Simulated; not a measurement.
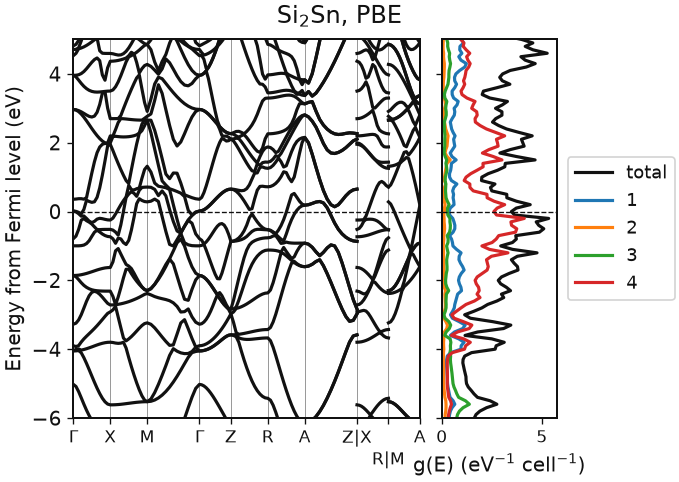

Band structure and density of states. Energies are counted from the Fermi level. The partial curves are projected on Löwdin-orthogonalised atomic shells.

System: Si₂Sn, space group P4_2/mmc (No. 131), 6 atoms in the cell.

Method: DFT PBE, scalar-relativistic, plane waves, PAW, no spin polarisation, 8×8×6 k mesh, 420 eV cutoff, Gaussian smearing of 0.1 eV.

**Assign each number in the legend. The candidates: Si 3p, Si 3s, Sn 5p, Sn 5s.**

1 is Sn 5p; 2 is Sn 5s; 3 is Si 3s; 4 is Si 3p.

**Metal, semiconductor or insulator?**

A metal: bands cross the Fermi level along this path.

The structure is an invented one, so it need not be a known or stable phase.

Timing: the PBE single point behind this (6 atoms in its input) needed 1.9 min (wall time) on one thread of Arm Neoverse V1, with a peak memory of 0.73 GiB. The host was shared, so the time is rough. The program was a development build.
